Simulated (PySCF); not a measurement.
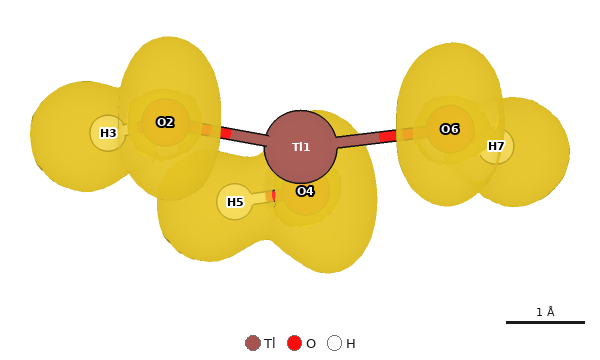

Figure. H3O3Tl (Tl(OH)3). Isosurface of the electron localisation function at 0.75 (yellow), seen from one side. Core shells and regions of very low density are left out.

Core potentials replace the inner electrons of Tl.

Method: PySCF, RKS r2SCAN, Tl def2-SVP with ECP60, O def2-SVP, H def2-SVP; non-relativistic Hamiltonian with scalar-relativistic core potentials where named; density fitting.

```yaml
atoms:
  - { symbol: Tl, position_ang: [0.6563, -0.0205, 0.1857] }
  - { symbol: O, position_ang: [-0.4323, -0.0053, 1.9629] }
  - { symbol: H, position_ang: [-1.3663, 0.0519, 1.7036] }
  - { symbol: O, position_ang: [-0.1660, 0.0120, -1.7609] }
  - { symbol: H, position_ang: [-1.1325, -0.0116, -1.6771] }
  - { symbol: O, position_ang: [2.7318, -0.0525, 0.1030] }
  - { symbol: H, position_ang: [2.9390, -0.0621, -0.8460] }
```

Question: What do the ELF domains correspond to?

Answer: The surface consists of three joined regions spread over several atoms (H, O), in which their bonds and any lone pairs are merged.

Values along some short contacts:
Tl–O (2.08 Å): the ELF peaks at about 0.80 in the valence shell of O, 0.5 Å from its nucleus, and drops to about 0.20 between the two atoms. O–H (0.97 Å): the ELF climbs to about 1 towards the hydrogen, as it does in any bond to H; an ordinary covalent bond to hydrogen.

Run time: the PySCF run behind this (7 atoms in its input) took 30 s of wall time on 2 threads of AMD EPYC 7R43 (Zen 3). The host was shared with other jobs.
